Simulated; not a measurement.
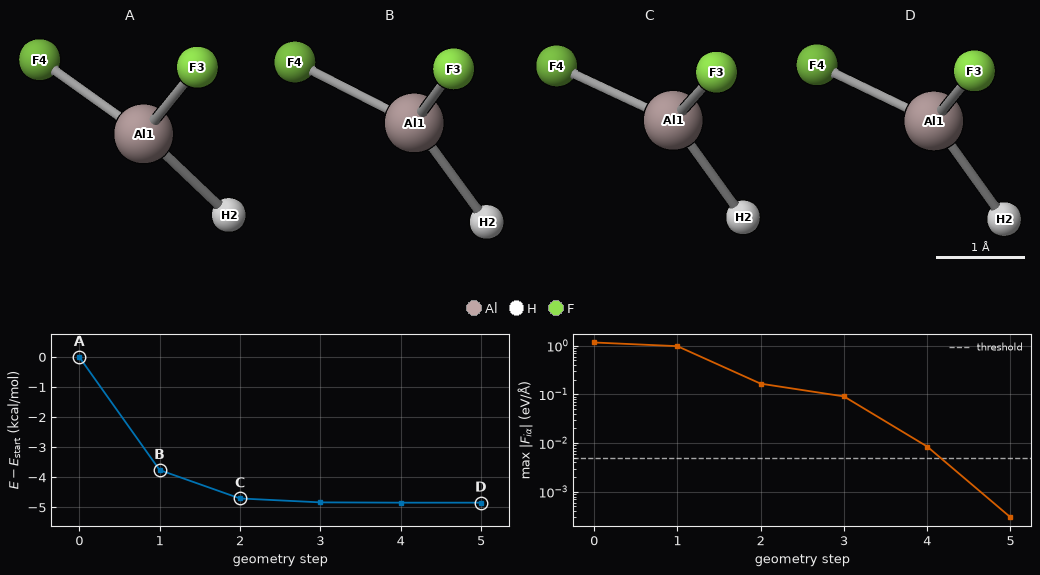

Frames of a relaxation of AlHF2, marked on the history of the run. The picture is a ball-and-stick view, seen from a free direction.

It is one of the separated reactants of a reaction.

Theory: RKS PBE0-D4/def2-TZVP.

The input:
```yaml
crystal:
  periodic: [false, false, false]
  atoms:
    - {symbol: Al, position_ang: [-1.541969, -0.078559, -0.164614]}
    - {symbol: H, position_ang: [-2.504626, -0.906016, 0.766671]}
    - {symbol: F, position_ang: [-1.286415, -0.659807, -1.705045]}
    - {symbol: F, position_ang: [-1.467548, 1.578288, -0.037441]}
basis:
  gaussian: {orbitals: def2-TZVP}
hamiltonian: {xc: pbe0, dispersion: d4}
relax: {f_tol: 0.005, max_steps: 200}
```

Run as
```bash
dft run in.yaml --threads 4 --pin off --events-out ev --progress --plain --max-ram 9574MiB
```

> Describe the path.

The largest move after the best rigid fit is that of Al1, 0.20 Å. By element the largest moves are Al 0.20 Å, H 0.07 Å, F 0.07 Å. Among the contacts that change: Al1–F3 1.666 → 1.639 Å, Al1–F4 1.663 → 1.639 Å, Al1–H2 1.574 → 1.559 Å. Among the angles between lasting bonds that change: H2–Al1–F3 117.2° → 121.0°, F3–Al1–F4 114.3° → 118.0°. After 5 geometry steps the energy has fallen by 4.84 kcal/mol. The largest force component goes from 1.2 to 0.0003 eV/Å. From step 0 to 1: Al1 moves most (0.20 Å), energy −3.76 kcal/mol. From step 1 to 2: H2 moves most (0.07 Å), energy −0.94 kcal/mol. From step 2 to 5: F atoms move most (0.03 Å), energy −0.14 kcal/mol.

The PBE0-D4/def2-TZVP relaxation behind this (4 atoms in its input) took 6 s of wall time on 4 threads of Arm Neoverse N1. The host was shared with other jobs. The program was a development build.
